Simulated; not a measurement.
# Run report: Ti34YO72, geometry relaxation (part 1 of 3)

The run: geometry relaxation of Ti34YO72 (defect cell, 107 atoms in the cell). Method and program: DFT, PBEsol, PAW, plane waves.

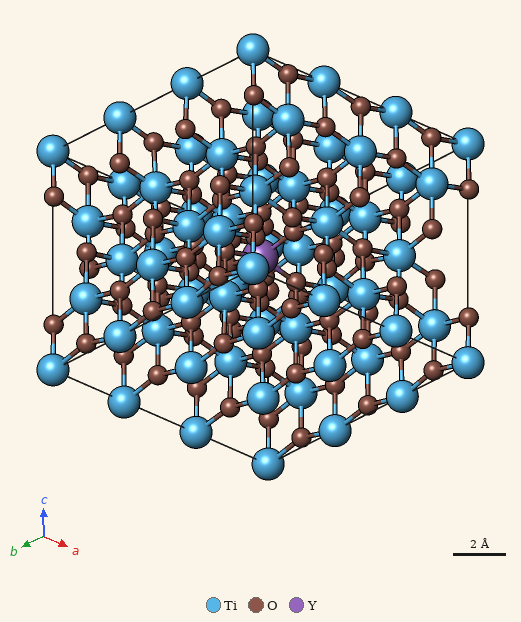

Fig. 1: The input geometry (ball-and-stick view of the cell of the calculation, seen at an oblique angle). An atom can appear more than once, as a periodic image. Near neighbours in the periodic cell (some may lie outside the picture): Ti has 6 O at 1.84 to 2.05 Å; O has 3 Ti at 1.84 to 2.04 Å; O has 2 Ti at 1.88 to 2.05 Å; O has 2 Ti at 1.87 to 2.00 Å and 1 Y at 1.88 to 1.97 Å; Y has 6 O at 1.88 to 1.97 Å.

### The input
```yaml
crystal:
  lattice:
    - [11.311282, 0.000005, -0.000027]
    - [0.000005, 11.311282, -0.000027]
    - [-0.000023, -0.000023, 9.548388]
  atoms:
    - { symbol: Ti, position: [0.000804, 0.000374, 0.002071] }
    - { symbol: Ti, position: [0.002884, 0.331543, 0.002098] }
    - { symbol: Ti, position: [0.001751, 0.666443, 0.000591] }
    - { symbol: Ti, position: [0.331362, 0.000405, 0.997362] }
    - { symbol: Ti, position: [0.333806, 0.330661, 0.003005] }
    - { symbol: Ti, position: [0.331810, 0.665104, 0.999688] }
    - { symbol: Ti, position: [0.666062, 0.000672, 0.003056] }
    - { symbol: Ti, position: [0.666899, 0.331852, 0.998914] }
    - { symbol: Ti, position: [0.665157, 0.663969, 0.002276] }
    - { symbol: Ti, position: [0.002196, 0.168962, 0.249939] }
    - { symbol: Ti, position: [0.999255, 0.501048, 0.248868] }
    - { symbol: Ti, position: [0.999489, 0.834309, 0.249731] }
    - { symbol: Ti, position: [0.334729, 0.497448, 0.249136] }
    - { symbol: Ti, position: [0.334899, 0.833513, 0.248876] }
    - { symbol: Ti, position: [0.671080, 0.167265, 0.249410] }
    - { symbol: Ti, position: [0.668233, 0.503329, 0.250059] }
    - { symbol: Ti, position: [0.669812, 0.830572, 0.248945] }
    - { symbol: Ti, position: [0.164204, 0.000097, 0.750687] }
    - { symbol: Ti, position: [0.167977, 0.334251, 0.749680] }
    - { symbol: Ti, position: [0.167595, 0.665634, 0.751709] }
    - { symbol: Ti, position: [0.501338, 0.001359, 0.751908] }
    - { symbol: Ti, position: [0.502524, 0.335639, 0.748608] }
    - { symbol: Ti, position: [0.502336, 0.664619, 0.751512] }
    - { symbol: Ti, position: [0.833758, 0.000979, 0.748339] }
    - { symbol: Ti, position: [0.832485, 0.333555, 0.749130] }
    - { symbol: Ti, position: [0.832682, 0.664406, 0.753674] }
    - { symbol: Ti, position: [0.165815, 0.165441, 0.503679] }
    - { symbol: Ti, position: [0.166861, 0.499798, 0.497907] }
    - { symbol: Ti, position: [0.167150, 0.833993, 0.498725] }
    - { symbol: Ti, position: [0.499212, 0.166676, 0.503102] }
    - { symbol: Ti, position: [0.500383, 0.833981, 0.499328] }
    - { symbol: Ti, position: [0.836579, 0.166655, 0.497904] }
    - { symbol: Ti, position: [0.834891, 0.498951, 0.498645] }
    - { symbol: Ti, position: [0.832058, 0.833872, 0.502338] }
    - { symbol: O, position: [0.000663, 0.996903, 0.206990] }
    - { symbol: O, position: [0.999130, 0.334361, 0.207431] }
    - { symbol: O, position: [0.000669, 0.665627, 0.208883] }
    - { symbol: O, position: [0.331540, 0.002252, 0.211524], spin: 0.077 }
    - { symbol: O, position: [0.335893, 0.335061, 0.209670], spin: 0.077 }
    - { symbol: O, position: [0.332078, 0.666324, 0.208719] }
    - { symbol: O, position: [0.667371, 0.997565, 0.206398] }
    - { symbol: O, position: [0.666516, 0.334155, 0.207533] }
    - { symbol: O, position: [0.662795, 0.667208, 0.206078] }
    - { symbol: O, position: [0.001959, 0.165390, 0.459878] }
    - { symbol: O, position: [0.001164, 0.500136, 0.461462] }
    - { symbol: O, position: [0.001192, 0.832084, 0.461438] }
    - { symbol: O, position: [0.337453, 0.165371, 0.457556], spin: 0.077 }
    - { symbol: O, position: [0.335412, 0.500492, 0.457525], spin: 0.077 }
    - { symbol: O, position: [0.333579, 0.835521, 0.456990] }
    - { symbol: O, position: [0.666658, 0.168112, 0.458813] }
    - { symbol: O, position: [0.667661, 0.501816, 0.459423], spin: 0.077 }
    - { symbol: O, position: [0.667744, 0.833965, 0.457852] }
    - { symbol: O, position: [0.997969, 0.169326, 0.044078] }
    - { symbol: O, position: [0.002342, 0.502386, 0.040806] }
    - { symbol: O, position: [0.999016, 0.831705, 0.043957] }
    - { symbol: O, position: [0.333829, 0.166368, 0.040914], spin: 0.077 }
    - { symbol: O, position: [0.333917, 0.504408, 0.036322] }
    - { symbol: O, position: [0.331272, 0.831499, 0.041935] }
    - { symbol: O, position: [0.666349, 0.167396, 0.044150] }
    - { symbol: O, position: [0.666628, 0.500849, 0.040950] }
    - { symbol: O, position: [0.668433, 0.832958, 0.040215] }
    - { symbol: O, position: [0.003610, 0.998257, 0.794717] }
    - { symbol: O, position: [0.997010, 0.334078, 0.792897] }
    - { symbol: O, position: [0.000144, 0.665705, 0.791592] }
    - { symbol: O, position: [0.335258, 0.997212, 0.791495] }
    - { symbol: O, position: [0.334106, 0.333657, 0.793456] }
    - { symbol: O, position: [0.334993, 0.665160, 0.793196] }
    - { symbol: O, position: [0.666998, 0.999290, 0.791808] }
    - { symbol: O, position: [0.665172, 0.333498, 0.791474] }
    - { symbol: O, position: [0.668710, 0.664331, 0.790537] }
    - { symbol: O, position: [0.165121, 0.164420, 0.295167], spin: 0.077 }
    - { symbol: O, position: [0.168408, 0.499508, 0.292389] }
    - { symbol: O, position: [0.167110, 0.832982, 0.290101] }
    - { symbol: O, position: [0.497878, 0.164872, 0.294122], spin: 0.077 }
    - { symbol: O, position: [0.496856, 0.501029, 0.294017], spin: 0.077 }
    - { symbol: O, position: [0.500934, 0.834758, 0.294772] }
    - { symbol: O, position: [0.834734, 0.169109, 0.297138] }
    - { symbol: O, position: [0.833779, 0.502340, 0.289998] }
    - { symbol: O, position: [0.832877, 0.834335, 0.292265] }
    - { symbol: O, position: [0.164237, 0.999828, 0.960258] }
    - { symbol: O, position: [0.163654, 0.333945, 0.956982] }
    - { symbol: O, position: [0.160175, 0.668107, 0.957124] }
    - { symbol: O, position: [0.501700, 0.999371, 0.957376] }
    - { symbol: O, position: [0.498422, 0.334324, 0.958696] }
    - { symbol: O, position: [0.501612, 0.667172, 0.958249] }
    - { symbol: O, position: [0.829968, 0.999991, 0.957579] }
    - { symbol: O, position: [0.833996, 0.334954, 0.959458] }
    - { symbol: O, position: [0.833324, 0.667891, 0.959338] }
    - { symbol: O, position: [0.169800, 0.000217, 0.537643] }
    - { symbol: O, position: [0.166545, 0.333217, 0.542901] }
    - { symbol: O, position: [0.165526, 0.668162, 0.542003] }
    - { symbol: O, position: [0.498919, 0.001629, 0.543113] }
    - { symbol: O, position: [0.501575, 0.334557, 0.541371], spin: 0.077 }
    - { symbol: O, position: [0.500414, 0.667895, 0.543380], spin: 0.077 }
    - { symbol: O, position: [0.834031, 0.000162, 0.540994] }
    - { symbol: O, position: [0.831493, 0.332945, 0.545823] }
    - { symbol: O, position: [0.831278, 0.666680, 0.543476] }
    - { symbol: O, position: [0.168021, 0.165893, 0.708860] }
    - { symbol: O, position: [0.168288, 0.498408, 0.708583] }
    - { symbol: O, position: [0.169218, 0.833428, 0.707177] }
    - { symbol: O, position: [0.497968, 0.164290, 0.707708] }
    - { symbol: O, position: [0.502647, 0.497376, 0.706057], spin: 0.077 }
    - { symbol: O, position: [0.501293, 0.834411, 0.708801] }
    - { symbol: O, position: [0.832347, 0.163225, 0.708635] }
    - { symbol: O, position: [0.833040, 0.498081, 0.707246] }
    - { symbol: O, position: [0.830745, 0.833232, 0.708833] }
    - { symbol: Y, position: [0.498098, 0.498575, 0.499367], spin: 0.077 }
  symmetry: { detect: false }
kpoints:
  mp_grid: { grid: [1, 1, 1], shift: [0.25, 0.25, 0.25] }
hamiltonian:
  xc: pbesol
magnetization:
  spin_polarized: true
scf:
  occupations: { method: fermi_dirac, width: 0.01 }
relax:
  f_tol: 0.03
  max_steps: 80
  escape_saddle: false
  adjacent_minimum: "off"
output:
  forces: true
  eigenvalues: true
  populations: true
```

Hardware: 1 × NVIDIA H100 80GB HBM3, 4 threads of AMD EPYC, 41 GiB of memory available, shared host.

Launch command:
```bash
dft run in.yaml --threads 4 --pin off --max-ram 38950MiB --runs-dir r --events-out ev --progress --plain --backend cuda --devices 0, --max-vram 37GiB
```

### Output
```
Pseudopotentials: kind: paw
Functional definition: PBEsol
  exchange = pbesol_x
  correlation = pbesol_c
Crystal: 107 atoms, lattice volume = 1221.669 Å³
Basis set: ecut = 420 eV, 23803 PW (Γ), exchange–correlation on 160×160×128 points (8 copies of the dense FFT grid, shifted against one another)
Bands: 534, of which v1, the nominal top of the filled ones, is band 426 counted from 1 (425 counted from 0)
Symmetry: 1 space group operations
k-points: 1
Non-local potential: Ti, projectors of the file, l = 0: 3, l = 1: 2, l = 2: 3, l = 3: 1
Non-local potential: O, projectors of the file, l = 0: 2, l = 1: 2, l = 2: 1
Non-local potential: Y, projectors of the file, l = 0: 3, l = 1: 2, l = 2: 2, l = 3: 1
PAW form: soft (Blöchl's): semilocal exchange-correlation on the pseudo side does not see the compensation charge
PAW frozen core: Ti, regenerated for the run's functional, and the local potential with it (the file was generated under x = pbe(κ = 0.804, μ = 0.2195149727645171), c = pbe(β = 0.06672455060314922))
PAW frozen core: O, regenerated for the run's functional, and the local potential with it (the file was generated under x = pbe(κ = 0.804, μ = 0.2195149727645171), c = pbe(β = 0.06672455060314922))
PAW frozen core: Y, regenerated for the run's functional, and the local potential with it (the file was generated under x = pbe(κ = 0.804, μ = 0.2195149727645171), c = pbe(β = 0.06672455060314922))
PAW one-centre angular grid: Ti, 590 points (default); XC on 64 Gauss nodes
PAW one-centre angular grid: O, 110 points (default); XC on 64 Gauss nodes
PAW one-centre angular grid: Y, 590 points (default); XC on 64 Gauss nodes
Initial density: superposition of atomic densities (chi_scale 0.1, normalization cell, long waves kept (reshape's long-wave potential 0.42 eV rms))
Starting moments: Σ|m| = 1.001 μB on 13 of 107 sites
Initial wavefunctions: pseudopotential atomic-orbital guess
Functional: x = pbesol(κ = 0.804, μ = 0.12345679012345678), c = pbesol(β = 0.046)
SCF iter   1: F=—  HF=-128441.164913 eV  |F-HF|=—  |Δ(HF+E_count)|=         —  Δρ=4.44e-2 (↑4.19e-2 ↓4.44e-2)  dr2=1.75e2  dr2_m=2.39e-1  M=0.962 μB ∫|m|=1.178 μB  β_m=0.30  ethr=3.10e-3  ⟨swp⟩=5.0  Hψ=3783  notcnv=0  defer=88
preconditioner: auto → Resta (q_TF=auto, 2.569 Å⁻¹)  ε∞=7.7  [insulator: Δε(μ)=0.075 eV  Ē_g=9.864 eV  σ=0.010 eV  W_gap=0.95  n_scr=330 (ndim 8)  ℏωp=25.5 eV  f_vac=0.000  D(μ)=5.59/eV (n_scr^D=18)  ε∞_Penn≈7.7]
spin=Collinear: Resta preconditioning applied to the charge; magnetization (m = ρ↑ − ρ↓) channel mixes plain (no charge-response kernel on spin).
SCF iter   2: F=—  HF=-128426.589445 eV  |F-HF|=—  |Δ(HF+E_count)|=    1.46e1  Δρ=3.21e-2 (↑2.82e-2 ↓3.21e-2)  dr2=6.24e1  dr2_m=4.29e-1  M=1.647 μB ∫|m|=1.746 μB  β_m=0.30  ethr=3.10e-3  ⟨swp⟩=3.0  Hψ=1710  notcnv=0  defer=199
preconditioner: auto → Kerker (q_TF=auto, 2.569 Å⁻¹)  [metal: Δε(μ)=0.011 eV  Ē_g=9.827 eV  σ=0.010 eV  W_gap=0.26  n_scr=330 (ndim 8)  ℏωp=25.5 eV  f_vac=0.000  D(μ)=54.59/eV (n_scr^D=472)]
spin=Collinear: Kerker preconditioning applied to the charge; magnetization (m = ρ↑ − ρ↓) channel mixes plain (no charge-response kernel on spin).
SCF iter   3: F=—  HF=-128424.990549 eV  |F-HF|=—  |Δ(HF+E_count)|=    1.60e0  Δρ=3.00e-2 (↑2.47e-2 ↓3.00e-2)  dr2=5.77e1  dr2_m=2.57e-1  M=0.945 μB ∫|m|=1.168 μB  β_m=0.30  ethr=3.10e-3  ⟨swp⟩=2.5  Hψ=1689  notcnv=0  defer=194
SCF iter   4: F=—  HF=-128421.739050 eV  |F-HF|=—  |Δ(HF+E_count)|=    3.25e0  Δρ=2.52e-2 (↑2.18e-2 ↓2.52e-2)  dr2=4.57e1  dr2_m=1.61e-1  M=1.275 μB ∫|m|=1.495 μB  β_m=0.30  ethr=3.10e-3  ⟨swp⟩=2.0  Hψ=1692  notcnv=0  defer=196
SCF iter   5: F=—  HF=-128420.639209 eV  |F-HF|=—  |Δ(HF+E_count)|=    1.10e0  Δρ=2.15e-2 (↑1.78e-2 ↓2.15e-2)  dr2=2.74e1  dr2_m=1.29e-1  M=1.470 μB ∫|m|=1.674 μB  β_m=0.30  ethr=3.10e-3  ⟨swp⟩=2.0  Hψ=1572  notcnv=0  defer=196
SCF iter   6: F=—  HF=-128419.300961 eV  |F-HF|=—  |Δ(HF+E_count)|=    1.34e0  Δρ=2.01e-2 (↑1.26e-2 ↓2.01e-2)  dr2=1.59e1  dr2_m=4.87e-1  M=2.944 μB ∫|m|=3.040 μB  β_m=0.30  ethr=3.10e-3  ⟨swp⟩=2.0  Hψ=893  notcnv=0  defer=196
SCF iter   7: F=—  HF=-128418.695639 eV  |F-HF|=—  |Δ(HF+E_count)|=   6.05e-1  Δρ=1.35e-2 (↑9.92e-3 ↓1.35e-2)  dr2=1.01e1  dr2_m=1.34e-1  M=2.658 μB ∫|m|=2.852 μB  β_m=0.30  ethr=1.87e-3  ⟨swp⟩=2.0  Hψ=1061  notcnv=0  defer=196
SCF iter   8: F=—  HF=-128418.463821 eV  |F-HF|=—  |Δ(HF+E_count)|=   2.32e-1  Δρ=1.49e-2 (↑8.21e-3 ↓1.49e-2)  dr2=5.03e0  dr2_m=9.55e-1  M=4.757 μB ∫|m|=4.894 μB  β_m=0.30  ethr=1.18e-3  ⟨swp⟩=2.0  Hψ=906  notcnv=0  defer=196
SCF iter   9: F=—  HF=-128418.506913 eV  |F-HF|=—  |Δ(HF+E_count)|=   4.31e-2  Δρ=1.13e-2 (↑6.76e-3 ↓1.13e-2)  dr2=1.53e0  dr2_m=6.54e-1  M=5.000 μB ∫|m|=5.222 μB  β_m=0.30  ethr=5.91e-4  ⟨swp⟩=2.0  Hψ=1120  notcnv=0  defer=196
SCF iter  10: F=—  HF=-128418.644929 eV  |F-HF|=—  |Δ(HF+E_count)|=   1.38e-1  Δρ=1.09e-2 (↑5.19e-3 ↓1.09e-2)  dr2=1.55e0  dr2_m=5.41e-1  M=5.000 μB ∫|m|=5.312 μB  β_m=0.30  ethr=1.80e-4  ⟨swp⟩=2.0  Hψ=1277  notcnv=0  defer=198
SCF iter  11: F=—  HF=-128418.758106 eV  |F-HF|=—  |Δ(HF+E_count)|=   1.13e-1  Δρ=7.23e-3 (↑4.64e-3 ↓7.23e-3)  dr2=1.10e0  dr2_m=2.39e-1  M=4.997 μB ∫|m|=5.417 μB  β_m=0.30  ethr=1.80e-4  ⟨swp⟩=2.0  Hψ=1324  notcnv=0  defer=198
SCF iter  12: F=—  HF=-128418.835532 eV  |F-HF|=—  |Δ(HF+E_count)|=   7.74e-2  Δρ=5.25e-3 (↑4.01e-3 ↓5.25e-3)  dr2=5.26e-1  dr2_m=1.58e-1  M=5.000 μB ∫|m|=5.497 μB  β_m=1.00  ethr=1.29e-4  ⟨swp⟩=1.5  Hψ=1050  notcnv=0  defer=200
SCF iter  13: F=—  HF=-128418.894468 eV  |F-HF|=—  |Δ(HF+E_count)|=   5.89e-2  Δρ=3.12e-3 (↑2.16e-3 ↓3.12e-3)  dr2=2.05e-1  dr2_m=4.65e-2  M=5.000 μB ∫|m|=5.677 μB  β_m=0.30  ethr=6.18e-5  ⟨swp⟩=2.0  Hψ=1357  notcnv=0  defer=200
SCF iter  14: F=—  HF=-128418.939777 eV  |F-HF|=—  |Δ(HF+E_count)|=   4.53e-2  Δρ=5.76e-3 (↑1.73e-3 ↓5.76e-3)  dr2=5.40e-1  dr2_m=1.16e-1  M=5.000 μB ∫|m|=5.691 μB  β_m=0.30  ethr=2.40e-5  ⟨swp⟩=4.5  Hψ=1333  notcnv=0  defer=200
SCF iter  15: F=—  HF=-128418.947403 eV  |F-HF|=—  |Δ(HF+E_count)|=   7.63e-3  Δρ=3.54e-3 (↑1.18e-3 ↓3.54e-3)  dr2=1.99e-1  dr2_m=5.19e-2  M=5.000 μB ∫|m|=5.718 μB  β_m=0.30  ethr=2.40e-5  ⟨swp⟩=2.0  Hψ=1317  notcnv=0  defer=200
Mixer restart at iter 15: flushing history
spin-set hold released at iteration 15 (site moments' squared step at or under half its running peak, from the soft ceiling on): the magnetisation degrees of freedom join the quasi-Newton model from the next iteration; the mixer history was flushed
SCF iter  16: F=—  HF=-128418.962989 eV  |F-HF|=—  |Δ(HF+E_count)|=   1.56e-2  Δρ=2.93e-3 (↑1.25e-3 ↓2.93e-3)  dr2=1.80e-1  dr2_m=2.67e-2  M=5.000 μB ∫|m|=5.756 μB  β_m=0.28  ethr=2.34e-5  ⟨swp⟩=2.0  Hψ=954  notcnv=0  defer=200
preconditioner: auto → Resta (q_TF=auto, 2.569 Å⁻¹)  ε∞=7.8  [insulator: Δε(μ)=0.040 eV  Ē_g=9.786 eV  σ=0.010 eV  W_gap=0.76  n_scr=330 (ndim 8)  ℏωp=25.5 eV  f_vac=0.094  D(μ)=23.92/eV (n_scr^D=152)  ε∞_Penn≈7.8]
spin=Collinear: Resta preconditioning applied to the charge; magnetization (m = ρ↑ − ρ↓) channel mixes plain (no charge-response kernel on spin).
SCF iter  17: F=—  HF=-128418.968635 eV  |F-HF|=—  |Δ(HF+E_count)|=   5.65e-3  Δρ=3.25e-3 (↑9.79e-4 ↓3.25e-3)  dr2=1.77e-1  dr2_m=3.58e-2  M=5.000 μB ∫|m|=5.747 μB  β_m=0.16  ethr=2.12e-5  ⟨swp⟩=2.0  Hψ=1305  notcnv=0  defer=200
SCF iter  18: F=—  HF=-128418.972670 eV  |F-HF|=—  |Δ(HF+E_count)|=   4.03e-3  Δρ=1.60e-3 (↑7.24e-4 ↓1.60e-3)  dr2=4.84e-2  dr2_m=1.23e-2  M=5.000 μB ∫|m|=5.767 μB  β_m=0.10  ethr=2.08e-5  ⟨swp⟩=1.5  Hψ=874  notcnv=0  defer=200
SCF iter  19: F=—  HF=-128418.962546 eV  |F-HF|=—  |Δ(HF+E_count)|=   1.01e-2  Δρ=9.08e-4 (↑5.20e-4 ↓9.08e-4)  dr2=1.12e-2  dr2_m=4.02e-3  M=5.000 μB ∫|m|=5.793 μB  β_m=0.21  ethr=5.69e-6  ⟨swp⟩=3.0  Hψ=1065  notcnv=0  defer=200
SCF iter  20: F=—  HF=-128418.946339 eV  |F-HF|=—  |Δ(HF+E_count)|=   1.62e-2  Δρ=5.56e-4 (↑2.58e-4 ↓5.56e-4)  dr2=4.43e-3  dr2_m=1.01e-3  M=5.000 μB ∫|m|=5.835 μB  β_m=0.34  ethr=1.32e-6  ⟨swp⟩=2.5  Hψ=1495  notcnv=0  defer=200
relax step   1: F+E_penalty+E_count = -128418.94709430 eV  Δ(F+E_penalty+E_count) = +0.000e0 eV  max|allowed force component| = 7.606e0 eV/Å  Δτ_max = 0.0000 Å  (28 SCF iters, dr2 threshold 2.25e-5 eV, accepted)
Initial density: handed on by an earlier stage of this run
Starting moments: Σ|m| = 1.001 μB on 13 of 107 sites; this step starts from the density that it was given
Initial wavefunctions: those handed on with the density
preconditioner: auto → Kerker (q_TF=auto, 2.569 Å⁻¹)  [metal: Δε(μ)=0.021 eV  Ē_g=9.832 eV  σ=0.010 eV  W_gap=0.48  n_scr=330 (ndim 8)  ℏωp=25.5 eV  f_vac=0.096  D(μ)=39.31/eV (n_scr^D=306)]
spin=Collinear: Kerker preconditioning applied to the charge; magnetization (m = ρ↑ − ρ↓) channel mixes plain (no charge-response kernel on spin).
preconditioner: auto → Resta (q_TF=auto, 2.569 Å⁻¹)  ε∞=7.7  [insulator: Δε(μ)=0.079 eV  Ē_g=9.835 eV  σ=0.010 eV  W_gap=0.96  n_scr=330 (ndim 8)  ℏωp=25.5 eV  f_vac=0.096  D(μ)=4.72/eV (n_scr^D=10)  ε∞_Penn≈7.7]
spin=Collinear: Resta preconditioning applied to the charge; magnetization (m = ρ↑ − ρ↓) channel mixes plain (no charge-response kernel on spin).
relax step   2: F+E_penalty+E_count = -128423.02870753 eV  Δ(F+E_penalty+E_count) = -4.082e0 eV  max|allowed force component| = 1.497e0 eV/Å  Δτ_max = 0.1962 Å  (16 SCF iters, dr2 threshold 1.00e-4 eV, accepted)
[... from here on the SCF iterations and repeated set-up lines of each step are left out, up to the last step ...]
relax step   3: F+E_penalty+E_count = -128423.65401629 eV  Δ(F+E_penalty+E_count) = -6.253e-1 eV  max|allowed force component| = 1.387e0 eV/Å  Δτ_max = 0.2000 Å  (17 SCF iters, dr2 threshold 1.00e-4 eV, accepted)
relax step   4: F+E_penalty+E_count = -128423.98242464 eV  Δ(F+E_penalty+E_count) = -3.284e-1 eV  max|allowed force component| = 5.968e-1 eV/Å  Δτ_max = 0.0461 Å  (11 SCF iters, dr2 threshold 1.00e-4 eV, accepted)
relax step   5: F+E_penalty+E_count = -128424.10605553 eV  Δ(F+E_penalty+E_count) = -1.236e-1 eV  max|allowed force component| = 8.120e-1 eV/Å  Δτ_max = 0.2000 Å  (15 SCF iters, dr2 threshold 6.59e-5 eV, accepted)
relax step   6: F+E_penalty+E_count = -128424.19354109 eV  Δ(F+E_penalty+E_count) = -8.749e-2 eV  max|allowed force component| = 4.270e-1 eV/Å  Δτ_max = 0.0644 Å  (10 SCF iters, dr2 threshold 1.00e-4 eV, accepted)
```

Timing: the PBEsol relaxation behind this (107 atoms in its input) needed 53 s (wall time) on one NVIDIA H100 GPU, with 4 threads of AMD EPYC 7R13. The machine was shared, so the time is rough. The program was a development build.
